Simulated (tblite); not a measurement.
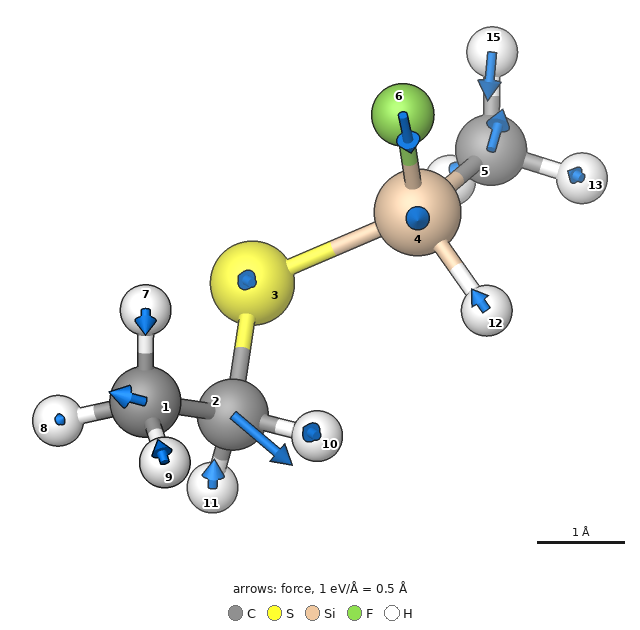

Starting geometry of C3H9FSSi with the computed forces as blue arrows. The picture is a ball-and-stick view, seen from a free direction.

Method: tblite 0.8.0, GFN2-xTB geometry optimisation, gas phase. 

Q: What follows when this structure is relaxed?

A: It isn't relaxed: the largest force vector, on a C atom, is 1.83 eV/Å. The final displacements have little in common with the starting forces (cosine between the two patterns 0.12). Over 97 geometry steps the energy falls by 0.389 eV. The atom that moves furthest after the best rigid fit is an H atom (1.05 Å). Largest moves by element: H 1.05 Å, S 0.91 Å, F 0.71 Å, C 0.41 Å, Si 0.31 Å. Some distances before and after: F–Si 1.673 → 1.621 Å, C–H 1.126 → 1.086 Å, H–Si 1.489 → 1.453 Å, C–Si 1.858 → 1.884 Å. Bond angles that change, for instance: C–Si–H 110.2° → 118.0°, C–S–Si 107.6° → 102.1°, F–Si–H 107.3° → 101.9°. Among other motions, groups turn about C–S by about 35°, S–Si by about 30°, C–C by about 30°. The run took 0.63 s on 1 thread of Arm Neoverse V1, on a shared host.
